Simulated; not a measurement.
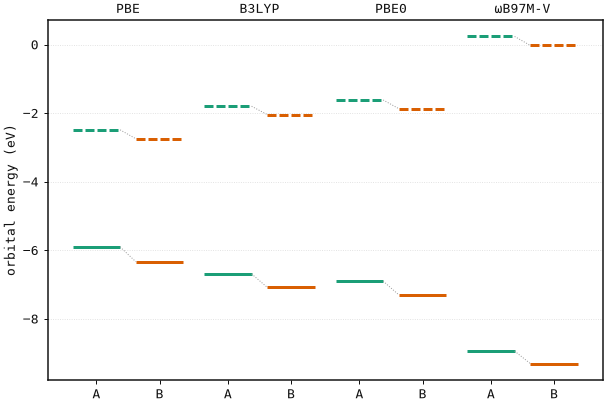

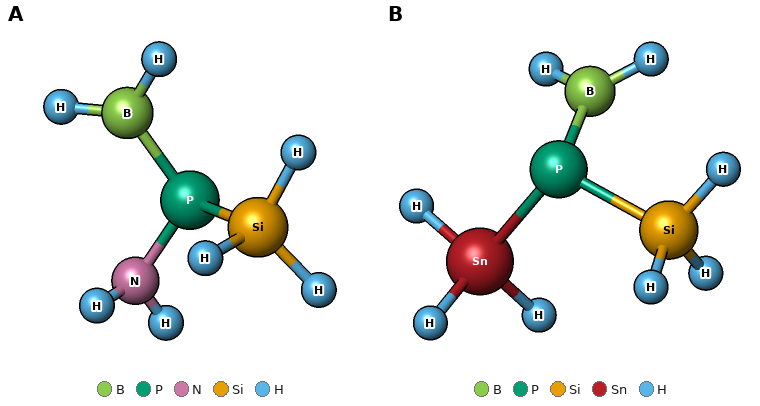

One change: A, BSiPNH₇ (SMILES BP(N)[SiH3]), becomes B, BSnSiPH₈ (SMILES B[P]([SiH3])[SnH3]). NH₂ on P is replaced by SnH₃. HOMO (solid) and LUMO (dashed) computed in def2-TZVPP at PBE0-D4/def2-TZVP geometries, both minima by their frequencies, gas phase. Empty levels above zero depend strongly on the basis.

**What does the change do to HOMO and LUMO?**

PBE: the HOMO falls by 0.43 eV, the LUMO falls by 0.26 eV, and the separation goes from 3.42 to 3.59 eV. B3LYP: the HOMO falls by 0.40 eV, the LUMO falls by 0.25 eV, and the separation goes from 4.89 to 5.04 eV. PBE0: the HOMO falls by 0.40 eV, the LUMO falls by 0.25 eV, and the separation goes from 5.29 to 5.43 eV. ωB97M-V: the HOMO falls by 0.37 eV, the LUMO falls by 0.26 eV, and the separation goes from 9.18 to 9.28 eV.

**Do the functionals agree on the effect?**

They agree on the direction for both levels; the HOMO shift lies between −0.43 and −0.37 eV and the LUMO shift between −0.26 and −0.25 eV, while the separations themselves differ by up to 5.8 eV between functionals.

Note: core potentials past krypton; spin-orbit coupling is left out, and with Sn it can shift these values.
